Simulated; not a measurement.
**GaSb wire along [111], 14 atoms a period, H-terminated: bands by functional**

Wanted: the relaxed geometry and the bands of the GaSb wire along [111], 14 atoms a period, H-terminated.

Program: an electronic-structure code. Level of theory: DFT PBE, plane waves, PAW; relaxation of a wire's period; PAW set soft_1, in the first sound run; inputs show where later runs differ. Results are calculated unless marked as measured.

## Step 1: Set-up

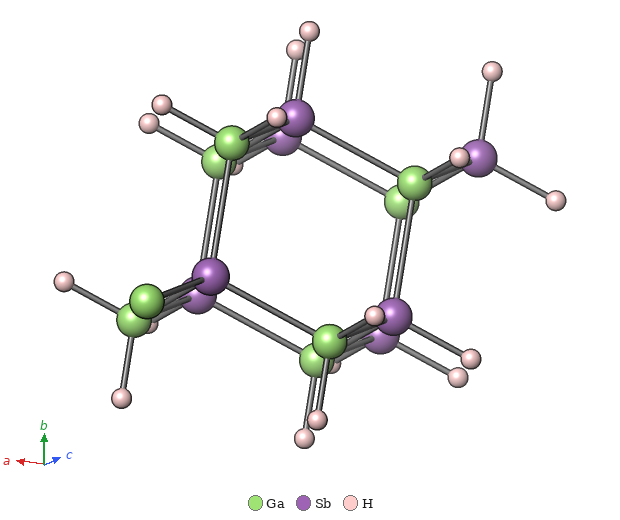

The starting structure, seen at a slant to the c axis (gallium green, antimony purple, hydrogen pink). Some periodic images of atoms are drawn too.

The cell holds 32 atoms: 7 Ga, 7 Sb and 18 H. Cell: a = 14.049 Å, b = 15.010 Å, c = 10.756 Å, α = 90.0°, β = 90.0°, γ = 90.0°. Vacuum lies along a and b. The structure's axis is c.

## Step 2: Relaxing the period

Band widths follow the bond lengths, so the wire is relaxed first. The atoms and the third cell vector are free; the box across stays fixed as vacuum. A Fermi-Dirac smearing is set since the result may be a metal. The pressure printed is a third of the stress's trace over the whole box, vacuum included; only the stress along the axis is relaxed.

input.yaml reads:

```yaml
crystal:
  lattice:
    - [14.049, 0.0, 0.0]
    - [0.0, 15.01, 0.0]
    - [0.0, 0.0, 10.756035515]
  atoms:
    - { symbol: Ga, position: [0.499995414, 0.494660904, 0.0] }
    - { symbol: Sb, position: [0.499995414, 0.494660904, 0.25] }
    - { symbol: H, position: [0.251890129, 0.459831337, 0.284368576] }
    - { symbol: H, position: [0.343716209, 0.310966752, 0.284368576] }
    - { symbol: H, position: [0.408169334, 0.713184623, 0.284368576] }
    - { symbol: H, position: [0.591821494, 0.713184623, 0.284368576] }
    - { symbol: H, position: [0.656274619, 0.310966752, 0.284368576] }
    - { symbol: H, position: [0.748100699, 0.459831337, 0.284368576] }
    - { symbol: Ga, position: [0.343716209, 0.410209809, 0.333333333] }
    - { symbol: Ga, position: [0.499995414, 0.663563095, 0.333333333] }
    - { symbol: Ga, position: [0.656274619, 0.410209809, 0.333333333] }
    - { symbol: Sb, position: [0.343716209, 0.410209809, 0.583333333] }
    - { symbol: Sb, position: [0.499995414, 0.663563095, 0.583333333] }
    - { symbol: Sb, position: [0.656274619, 0.410209809, 0.583333333] }
    - { symbol: H, position: [0.251890129, 0.628733528, 0.61770191] }
    - { symbol: H, position: [0.499995414, 0.226515656, 0.61770191] }
    - { symbol: H, position: [0.748100699, 0.628733528, 0.61770191] }
    - { symbol: H, position: [0.242010107, 0.355249255, 0.63756645] }
    - { symbol: H, position: [0.499995414, 0.773484202, 0.63756645] }
    - { symbol: H, position: [0.757980721, 0.355249255, 0.63756645] }
    - { symbol: Ga, position: [0.343716209, 0.579111999, 0.666666667] }
    - { symbol: Ga, position: [0.499995414, 0.325758713, 0.666666667] }
    - { symbol: Ga, position: [0.656274619, 0.579111999, 0.666666667] }
    - { symbol: Sb, position: [0.343716209, 0.579111999, 0.916666667] }
    - { symbol: Sb, position: [0.499995414, 0.325758713, 0.916666667] }
    - { symbol: Sb, position: [0.656274619, 0.579111999, 0.916666667] }
    - { symbol: H, position: [0.242010107, 0.524151446, 0.970899784] }
    - { symbol: H, position: [0.343716209, 0.689033107, 0.970899784] }
    - { symbol: H, position: [0.398289313, 0.27079816, 0.970899784] }
    - { symbol: H, position: [0.601701515, 0.27079816, 0.970899784] }
    - { symbol: H, position: [0.656274619, 0.689033107, 0.970899784] }
    - { symbol: H, position: [0.757980721, 0.524151446, 0.970899784] }
kpoints:
  mp_grid: { grid: [1, 1, 8] }
scf:
  occupations: { method: fermi_dirac, width: 0.05 }
hamiltonian:
  xc: pbe
  pseudopotentials: { kind: paw, paw: { folder: soft_1 } }
relax:
  cell: { fix: [a, b, alpha, beta, gamma] }
  max_steps: 45
  f_tol: 0.03
```

Started as:

```console
$ dft run input.yaml --threads 4 --pin off --max-ram 16384MiB --backend cpu --events-out ev --progress --plain --runs-dir out
```

Numbers of over 12 decimals in the logs are rounded to 6 here.

What it wrote:

```text
Engine: dft, aarch64-unknown-linux-gnu
Pseudopotentials: kind: paw
Pseudopotential: Ga, paw, valence charge 13, recommended cutoff 420 eV (normal), soft_1/Ga.paw
Pseudopotential: Sb, paw, valence charge 15, recommended cutoff 420 eV (normal), soft_1/Sb.paw
Pseudopotential: H, paw, valence charge 1, recommended cutoff 420 eV (normal), soft_1/H.paw
Functional definition: PBE
  parameter kappa = 0.804
  parameter beta = 0.066725
  exchange = pbe_x(kappa = kappa, mu = beta*pi^2/3)
  correlation = pbe_c(beta = beta)
Crystal: 32 atoms, lattice volume = 2268.184 Å³
Basis set: ecut = 420 eV, 44335 PW (Γ), exchange–correlation on 192×216×144 points (8 copies of the dense FFT grid, shifted against one another)
Bands: 139, of which v1, the nominal top of the filled ones, is band 107 counted from 1 (106 counted from 0)
Symmetry: 2 space group operations
Space group: Pm (ITA 6), of the structure as read, at distance tolerance 1.3e-4 Å
k-points: 5 of 8 (time reversal used)
Non-local potential: Ga, projectors of the file, l = 0: 2, l = 1: 2, l = 2: 3, l = 3: 1
Non-local potential: Sb, projectors of the file, l = 0: 2, l = 1: 2, l = 2: 2, l = 3: 1
Non-local potential: H, projectors of the file, l = 0: 2, l = 1: 1
PAW form: soft (Blöchl's): semilocal exchange-correlation on the pseudo side does not see the compensation charge
PAW one-centre angular grid: Ga, 590 points (default); XC on 64 Gauss nodes
PAW one-centre angular grid: Sb, 590 points (default); XC on 64 Gauss nodes
PAW one-centre angular grid: H, 110 points (default); XC on 64 Gauss nodes
Initial density: superposition of atomic densities (neutral atoms: chi_scale 0, normalization atom)
Initial wavefunctions: pseudopotential atomic-orbital guess
Functional: x = pbe(κ = 0.804, μ = 0.219515), c = pbe(β = 0.066725)
SCF iter   1: F=—  HF=-72158.629999 eV  |F-HF|=—  |Δ(HF+E_count)|=         —  Δρ=2.78e-2  dr2=1.89e1  ethr=3.10e-3  ⟨swp⟩=7.2  Hψ=3129  notcnv=0  defer=23
preconditioner: auto → Resta (q_TF=auto, 1.841 Å⁻¹)  ε∞=1.5  [insulator: Δε(μ)=2.623 eV  Ē_g=13.253 eV  σ=0.050 eV  W_gap=1.00  n_scr=246 (ndim 8)  ℏωp=9.4 eV  f_vac=0.654  D(μ)=0.00/eV (n_scr^D=0)  ε∞_Penn≈1.5  vacuum switching on, ρ_ref=1.3e-2 e/Å³]
SCF iter   2: F=—  HF=-72153.322603 eV  |F-HF|=—  |Δ(HF+E_count)|=    5.31e0  Δρ=1.07e-2  dr2=2.99e0  ethr=3.10e-3  ⟨swp⟩=3.2  Hψ=1219  notcnv=0  defer=116
SCF iter   3: F=—  HF=-72152.763647 eV  |F-HF|=—  |Δ(HF+E_count)|=   5.59e-1  Δρ=3.86e-3  dr2=8.47e-1  ethr=1.40e-3  ⟨swp⟩=3.2  Hψ=1021  notcnv=0  defer=118
SCF iter   4: F=—  HF=-72152.578998 eV  |F-HF|=—  |Δ(HF+E_count)|=   1.85e-1  Δρ=1.26e-3  dr2=3.14e-2  ethr=3.96e-4  ⟨swp⟩=4.0  Hψ=1044  notcnv=0  defer=118
SCF iter   5: F=—  HF=-72152.581639 eV  |F-HF|=—  |Δ(HF+E_count)|=   2.64e-3  Δρ=4.45e-4  dr2=3.47e-3  ethr=1.47e-5  ⟨swp⟩=2.0  Hψ=1194  notcnv=0  defer=123
SCF iter   6: F=—  HF=-72152.581749 eV  |F-HF|=—  |Δ(HF+E_count)|=   1.10e-4  Δρ=1.56e-4  dr2=4.79e-4  ethr=1.62e-6  ⟨swp⟩=2.0  Hψ=932  notcnv=0  defer=123
SCF iter   7: F=—  HF=-72152.581915 eV  |F-HF|=—  |Δ(HF+E_count)|=   1.66e-4  Δρ=4.96e-5  dr2=5.74e-5  ethr=2.24e-7  ⟨swp⟩=2.0  Hψ=932  notcnv=0  defer=123
SCF iter   8: F=—  HF=-72152.582104 eV  |F-HF|=—  |Δ(HF+E_count)|=   1.89e-4  Δρ=1.34e-5  dr2=4.86e-6  ethr=2.68e-8  ⟨swp⟩=2.0  Hψ=907  notcnv=0  defer=123
SCF iter   9: F=—  HF=-72152.582106 eV  |F-HF|=—  |Δ(HF+E_count)|=   2.27e-6  Δρ=5.37e-6  dr2=5.61e-7  ethr=2.27e-9  ⟨swp⟩=2.0  Hψ=922  notcnv=0  defer=123
SCF iter  10: F=-72152.582107 eV  HF=-72152.582107 eV  |F-HF|=4.53e-8  |Δ(HF+E_count)|=   1.03e-6  Δρ=1.74e-6  dr2=8.65e-8  ethr=4.67e-11  ⟨swp⟩=5.0  Hψ=2315  notcnv=0
SCF 1 converged in 10 iterations: F = -72152.582107 eV  dr2 = 8.65e-8
  greatest PAW one-centre occupation: 0.995 electrons in one spin orbital (limit 2), on the Sb atom at site 25 (counted from 0), in its partial waves of l = 2
relax step   1: F+E_penalty+E_count = -72152.58210724 eV  Δ(F+E_penalty+E_count) = +0.000e0 eV  max|allowed force component| = 1.279e0 eV/Å  Δτ_max = 0.0000 Å  P = -0.331 GPa  Ω = 2268.184 Å³  fix = [a, b, alpha, beta, gamma]  reactions: a -0.437, b -0.440 GPa; alpha -0.001 GPa/rad  (10 SCF iters, dr2 threshold 1.00e-7 eV, accepted)
Crystal: 32 atoms, lattice volume = 2265.448 Å³
Basis set: ecut = 420 eV, 44263 PW (Γ), exchange–correlation on 192×216×144 points (8 copies of the dense FFT grid, shifted against one another)
Initial density: handed on by an earlier stage of this run
Initial wavefunctions: those handed on with the density
iter 1 solved again at ethr=1.50e-4 eV; its pass at ethr=3.10e-3 eV (dr2=3.21e-1 eV) is discarded
SCF iter   1: F=—  HF=-72153.606664 eV  |F-HF|=—  |Δ(HF+E_count)|=         —  Δρ=4.70e-3  dr2=3.22e-1  ethr=1.50e-4  ⟨swp⟩=6.0  Hψ=3083  notcnv=0
preconditioner: auto → Resta (q_TF=auto, 1.841 Å⁻¹)  ε∞=1.5  [insulator: Δε(μ)=2.511 eV  Ē_g=13.050 eV  σ=0.050 eV  W_gap=1.00  n_scr=246 (ndim 8)  ℏωp=9.4 eV  f_vac=0.697  D(μ)=0.00/eV (n_scr^D=0)  ε∞_Penn≈1.5  vacuum switching on, ρ_ref=1.2e-2 e/Å³]
SCF iter   2: F=—  HF=-72153.536132 eV  |F-HF|=—  |Δ(HF+E_count)|=   7.05e-2  Δρ=2.29e-3  dr2=5.12e-2  ethr=1.50e-4  ⟨swp⟩=6.8  Hψ=1254  notcnv=0  defer=1
SCF iter   3: F=—  HF=-72153.536712 eV  |F-HF|=—  |Δ(HF+E_count)|=   5.79e-4  Δρ=6.07e-4  dr2=1.25e-2  ethr=2.39e-5  ⟨swp⟩=2.0  Hψ=1206  notcnv=0  defer=99
SCF iter   4: F=—  HF=-72153.534733 eV  |F-HF|=—  |Δ(HF+E_count)|=   1.98e-3  Δρ=1.90e-4  dr2=1.09e-3  ethr=5.83e-6  ⟨swp⟩=2.0  Hψ=941  notcnv=0  defer=99
SCF iter   5: F=—  HF=-72153.534991 eV  |F-HF|=—  |Δ(HF+E_count)|=   2.58e-4  Δρ=4.46e-5  dr2=4.90e-5  ethr=5.11e-7  ⟨swp⟩=2.0  Hψ=721  notcnv=0  defer=99
SCF iter   6: F=—  HF=-72153.535009 eV  |F-HF|=—  |Δ(HF+E_count)|=   1.81e-5  Δρ=1.76e-5  dr2=8.87e-6  ethr=2.29e-8  ⟨swp⟩=2.0  Hψ=941  notcnv=0  defer=99
SCF iter   7: F=-72153.535009 eV  HF=-72153.535010 eV  |F-HF|=5.81e-7  |Δ(HF+E_count)|=   7.29e-7  Δρ=5.24e-6  dr2=8.75e-7  ethr=1.50e-9  ⟨swp⟩=5.0  Hψ=2505  notcnv=0
SCF 2 converged in 7 iterations: F = -72153.535009 eV  dr2 = 8.75e-7
  greatest PAW one-centre occupation: 0.995 electrons in one spin orbital (limit 2), on the Sb atom at site 24 (counted from 0), in its partial waves of l = 2
relax step   2: F+E_penalty+E_count = -72153.53500937 eV  Δ(F+E_penalty+E_count) = -9.529e-1 eV  max|allowed force component| = 3.724e-1 eV/Å  Δτ_max = 0.1948 Å  P = -0.142 GPa  Ω = 2265.448 Å³  energy of the carried Pulay correction = +2.754e-4 eV  fix = [a, b, alpha, beta, gamma]  reactions: a -0.196, b -0.199 GPa; alpha -0.000 GPa/rad  (7 SCF iters, dr2 threshold 3.20e-6 eV, accepted)
[...]
Initial wavefunctions: pseudopotential atomic-orbital guess (no wavefunctions were taken with the density)
iter 1 solved again at ethr=1.11e-6 eV; its pass at ethr=3.10e-3 eV (dr2=2.36e-3 eV) is discarded
SCF iter   1: F=—  HF=-72153.857687 eV  |F-HF|=—  |Δ(HF+E_count)|=         —  Δρ=2.95e-5  dr2=6.04e-7  ethr=1.11e-6  ⟨swp⟩=5.2  Hψ=5117  notcnv=0
eigensolver tolerance schedule: the retry pair's looser diagonalisation over-reported the residual by 3916.64 of it (diagonalisation noise at an unbounded share of the residual, at the tolerance the schedule requests for it); recorded, not acted on — ethr = c·dr2/N_el stays at c = 1.0e-1
preconditioner: auto → Resta (q_TF=auto, 1.840 Å⁻¹)  ε∞=1.5  [insulator: Δε(μ)=2.624 eV  Ē_g=13.178 eV  σ=0.050 eV  W_gap=1.00  n_scr=246 (ndim 8)  ℏωp=9.4 eV  f_vac=0.700  D(μ)=0.00/eV (n_scr^D=0)  ε∞_Penn≈1.5  vacuum switching on, ρ_ref=1.3e-2 e/Å³]
SCF iter   2: F=—  HF=-72153.860413 eV  |F-HF|=—  |Δ(HF+E_count)|=   2.73e-3  Δρ=1.48e-5  dr2=1.98e-7  ethr=2.82e-10  ⟨swp⟩=3.0  Hψ=1590  notcnv=0
SCF iter   3: F=—  HF=-72153.861454 eV  |F-HF|=—  |Δ(HF+E_count)|=   1.04e-3  Δρ=5.85e-6  dr2=4.15e-8  ethr=9.25e-11  ⟨swp⟩=4.0  Hψ=1451  notcnv=0
SCF iter   4: F=—  HF=-72153.861775 eV  |F-HF|=—  |Δ(HF+E_count)|=   3.22e-4  Δρ=8.03e-7  dr2=6.50e-9  ethr=1.94e-11  ⟨swp⟩=3.8  Hψ=1086  notcnv=0
SCF iter   5: F=—  HF=-72153.861788 eV  |F-HF|=—  |Δ(HF+E_count)|=   1.31e-5  Δρ=1.81e-7  dr2=1.06e-9  ethr=3.04e-12  ⟨swp⟩=3.4  Hψ=1222  notcnv=0
SCF iter   6: F=-72153.861789 eV  HF=-72153.861789 eV  |F-HF|=2.27e-7  |Δ(HF+E_count)|=   7.54e-7  Δρ=7.92e-8  dr2=2.16e-10  ethr=1.00e-12  ⟨swp⟩=5.0  Hψ=2262  notcnv=0
SCF 7 converged in 6 iterations: F = -72153.861789 eV  dr2 = 2.16e-10
relax step   7: F+E_penalty+E_count = -72153.86178926 eV  Δ(F+E_penalty+E_count) = -2.547e-4 eV  max|allowed force component| = 1.979e-2 eV/Å  Δτ_max = 0.0000 Å  P = +0.005 GPa  Ω = 2270.873 Å³  fix = [a, b, alpha, beta, gamma]  reactions: a +0.002, b -0.001 GPa; alpha -0.000 GPa/rad  stress off target by 1.38e-2 GPa on what of the cell is left free  SCF on the basis re-selected at this cell (its energy is not comparable with the rows above)  (6 SCF iters)
basis re-selected at this cell: Δ(F+E_penalty+E_count) = -2.547e-4 eV, ΔP = +0.000 GPa vs the last step (what re-selecting the basis moved, of the pressure what is left beyond the Pulay correction that the steps carried, after the strain that the cell walked since its last selection, with what the two solves' SCF thresholds leave and, on support functions, any second-order correction that the steps lacked; it is no m [...]
SCF converged after 6 iterations
Free energy (F): -72153.861789 eV
Harris-Foulkes:  -72153.861789 eV  (|F-HF|=2.27e-7)
Internal energy: -72153.861789 eV  (E = F + TS)
E sigma→0 (E₀):  -72153.861789 eV
Fermi energy:    -2.033419 eV
--- Per-component energies (eV) ---
  E_band       = -3879.545490
  E_kinetic    = 2148.202474
  E_local      = -81007.975384  (includes V_loc(G=0)·N_el)
  E_nonlocal   = 2097.608503
  E_hartree    = 39740.894520
  E_xc         = -1276.975378
  E_vxc        = -1209.707246  (∫ρ·V_xc dr)
  E_paw        = -45772.697769  (= ΣΔE_a)
  E_vpaw       = -5389.446033  (= ΣTr[D̂ρ^β])
  E_aug_tail   = -0.016983  (compensation charges beyond the density's cutoff)
  E_ewald      = 11917.098228
  E_smearing   = -0.000000  (= −TS)
  E_closure    = 0.000000  (closes the sum)
  Σ components = -72153.861789   (vs F -72153.861789, Δ=0.00e0)
--- Forces (eV/Å), atoms counted from 1 ---
  atom   1  Ga    -0.00000000     0.00000705    -0.00817678
  atom   2  Sb     0.00000000    -0.00003279     0.01978998
  atom   3  H      0.00292550     0.00099905    -0.00376161
  atom   4  H      0.00248886     0.00205414    -0.00364379
  atom   5  H      0.00058452    -0.00323860    -0.00374883
  atom   6  H     -0.00058452    -0.00323860    -0.00374883
  atom   7  H     -0.00248886     0.00205414    -0.00364379
  atom   8  H     -0.00292550     0.00099905    -0.00376161
  atom   9  Ga     0.00291032     0.00175838     0.00050760
  atom  10  Ga    -0.00000000    -0.00324738     0.00053029
  atom  11  Ga    -0.00291032     0.00175838     0.00050760
  atom  12  Sb    -0.00541013    -0.00319958     0.00033796
  atom  13  Sb     0.00000000     0.00644001     0.00040927
  atom  14  Sb     0.00541013    -0.00319958     0.00033796
  atom  15  H      0.00547816    -0.00316549    -0.00127172
  atom  16  H      0.00000000     0.00622097    -0.00124326
  atom  17  H     -0.00547816    -0.00316549    -0.00127172
  atom  18  H     -0.00250580    -0.00144260    -0.00145370
  atom  19  H      0.00000000     0.00296543    -0.00149430
  atom  20  H      0.00250580    -0.00144260    -0.00145370
  atom  21  Ga    -0.00903350     0.00517903    -0.00710613
  atom  22  Ga    -0.00000000    -0.01031026    -0.00711660
  atom  23  Ga     0.00903350     0.00517903    -0.00710613
  atom  24  Sb     0.01052008    -0.00606763     0.00851716
  atom  25  Sb     0.00000000     0.01226058     0.00838876
  atom  26  Sb    -0.01052008    -0.00606763     0.00851716
  atom  27  H     -0.00400680    -0.00458452     0.00200217
  atom  28  H      0.00191576     0.00580622     0.00203103
  atom  29  H     -0.00602000    -0.00124994     0.00204546
  atom  30  H      0.00602000    -0.00124994     0.00204546
  atom  31  H     -0.00191576     0.00580622     0.00203103
  atom  32  H      0.00400680    -0.00458452     0.00200217
  max |Σ_I F_I| component: 1.45e-6 eV/Å
--- Stress (GPa, compression-positive) ---
        0.002025      -0.000000       0.000000
       -0.000000      -0.000674       0.000209
        0.000000       0.000209       0.013799
  P = ⅓ Tr σ = 0.0051 GPa (0.051 kbar)
--- Relaxed structure (6 steps of the walk, 6 accepted, 1 SCFs on fresh bases) ---
  F+E_penalty+E_count = -72153.86178926 eV   max|allowed force component| = 1.979e-2 eV/Å   (the final SCF, on the basis selected at the relaxed cell)
  cell:  # Å, volume = 2270.8725 Å³
    - [14.049, 0, 0]
    - [0, 15.01, 0]
    - [0, 0, 10.768784]
  atoms:
    - { symbol: Ga, position: [0.499995, 0.494680, 0.032471] }
    - { symbol: Sb, position: [0.499995, 0.494657, 0.274888] }
    - { symbol: H, position: [0.249121, 0.465535, 0.285921] }
    - { symbol: H, position: [0.347694, 0.305806, 0.285961] }
    - { symbol: H, position: [0.401450, 0.712546, 0.285890] }
    - { symbol: H, position: [0.598540, 0.712546, 0.285890] }
    - { symbol: H, position: [0.652296, 0.305806, 0.285961] }
    - { symbol: H, position: [0.750870, 0.465535, 0.285921] }
    - { symbol: Ga, position: [0.336430, 0.406237, 0.321507] }
    - { symbol: Ga, position: [0.499995, 0.671467, 0.321489] }
    - { symbol: Ga, position: [0.663561, 0.406237, 0.321507] }
    - { symbol: Sb, position: [0.350267, 0.413751, 0.574586] }
    - { symbol: Sb, position: [0.499995, 0.656536, 0.574564] }
    - { symbol: Sb, position: [0.649724, 0.413751, 0.574586] }
    - { symbol: H, position: [0.246632, 0.631543, 0.627126] }
    - { symbol: H, position: [0.499995, 0.220840, 0.627138] }
    - { symbol: H, position: [0.753359, 0.631543, 0.627126] }
    - { symbol: H, position: [0.254938, 0.362257, 0.643838] }
    - { symbol: H, position: [0.499995, 0.759546, 0.643821] }
    - { symbol: H, position: [0.745053, 0.362257, 0.643838] }
    - { symbol: Ga, position: [0.341099, 0.580559, 0.656659] }
    - { symbol: Ga, position: [0.499995, 0.322913, 0.656698] }
    - { symbol: Ga, position: [0.658892, 0.580559, 0.656659] }
    - { symbol: Sb, position: [0.354942, 0.573069, 0.908627] }
    - { symbol: Sb, position: [0.499995, 0.337889, 0.908654] }
    - { symbol: Sb, position: [0.645048, 0.573069, 0.908627] }
    - { symbol: H, position: [0.252720, 0.530510, 0.971226] }
    - { symbol: H, position: [0.343193, 0.677196, 0.971249] }
    - { symbol: H, position: [0.409515, 0.276301, 0.971258] }
    - { symbol: H, position: [0.590476, 0.276301, 0.971258] }
    - { symbol: H, position: [0.656797, 0.677196, 0.971249] }
    - { symbol: H, position: [0.747271, 0.530510, 0.971226] }
```

Wall time 5.1 min (4 threads of Arm Neoverse V1, shared host); peak memory 5.1 GiB.

Step by step:

| step | energy less that of the first step (eV) | largest force component (eV/Å) | pressure (GPa) | volume (Å³) |
| --- | --- | --- | --- | --- |
| 1 | 0.0000 | 1.2788 | -0.33 | 2268.18 |
| 2 | -0.9529 | 0.3724 | -0.14 | 2265.45 |
| 3 | -1.2443 | 0.1474 | 0.02 | 2264.95 |
| 4 | -1.2657 | 0.0591 | 0.00 | 2267.49 |
| 5 | -1.2755 | 0.0728 | 0.01 | 2271.84 |
| 6 | -1.2794 | 0.0198 | 0.00 | 2270.87 |
| 7* | -1.2797 | 0.0198 | 0.01 | 2270.87 |

Relaxation steps marked * repeat the geometry before them on a plane-wave basis chosen anew for their cell, so energy and pressure can jump there.

Forces are held to the 2 operations that the run works with; a distortion that breaks them can't arise in this run.

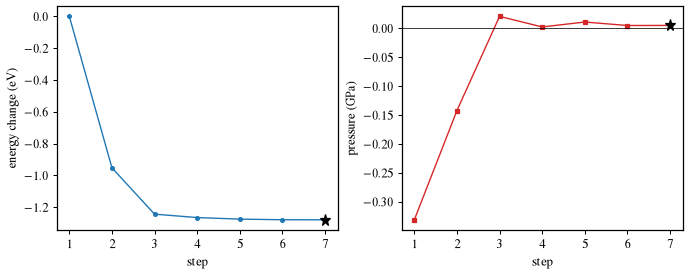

Energy and pressure along the relaxation. Stars mark steps on a basis chosen anew.

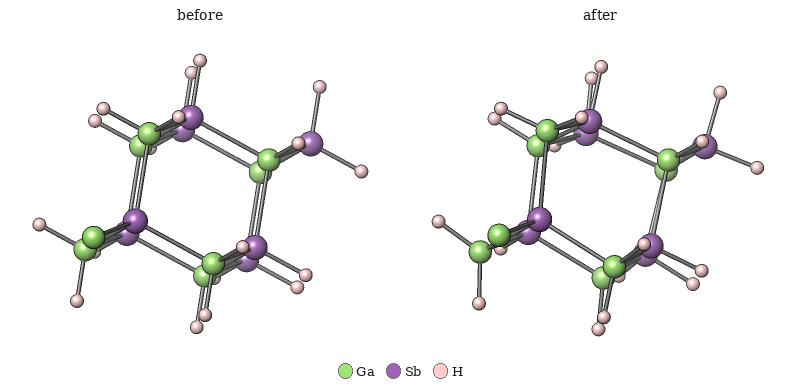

The structure before and after the relaxation, drawn at the same scale.

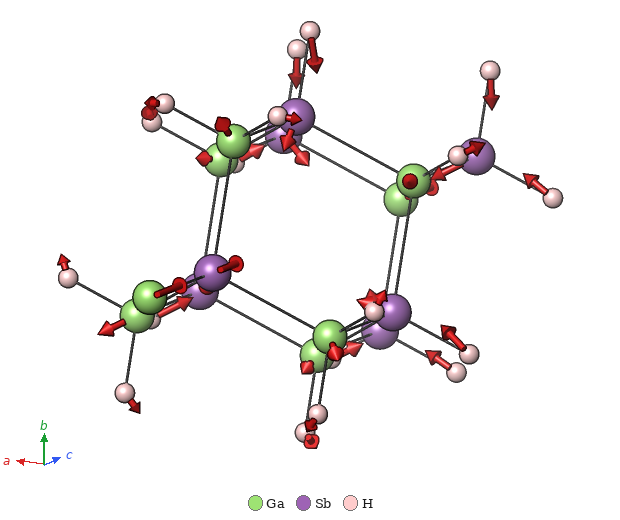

Displacements in the relaxation, exaggerated, measured against the changing cell; the longest in the cell stands for 0.35 Å. Some periodic images of atoms are drawn too.

| cell as run | before | after | change |
| --- | --- | --- | --- |
| c (Å) | 10.756 | 10.769 | +0.1 % |

The atoms that moved most (Å, along periodic axes as changes of fractional coordinates times the final cell, across vacuum about the mean position):

| atom | dx | dy | dz | length |
| --- | --- | --- | --- | --- |
| Ga1 | 0.000 | 0.000 | 0.350 | 0.350 |
| Sb2 | 0.000 | 0.000 | 0.268 | 0.268 |
| H18 | 0.182 | 0.105 | 0.068 | 0.220 |
| H20 | -0.182 | 0.105 | 0.068 | 0.220 |
| H19 | 0.000 | -0.209 | 0.067 | 0.220 |
| Sb25 | 0.000 | 0.182 | -0.086 | 0.201 |
| Sb24 | 0.158 | -0.091 | -0.087 | 0.201 |
| Sb26 | -0.158 | -0.091 | -0.087 | 0.201 |

This step gave:

| Property | Result |
| --- | --- |
| cell length along the wire | 10.77 Å |

The cell's length comes to 10.769 Å with spin left out.

(Continued in part 2 of 2.)

[Logs are printed without paths, hosts, clocks, repeated set-up lines and the standing remarks that a program may print on its own settings, such as how far it seeks lower states.]

[Hosts, paths, dates, database ids (printed as entryN), source tags and the programs' standing remarks are cut or masked in the printed files.]
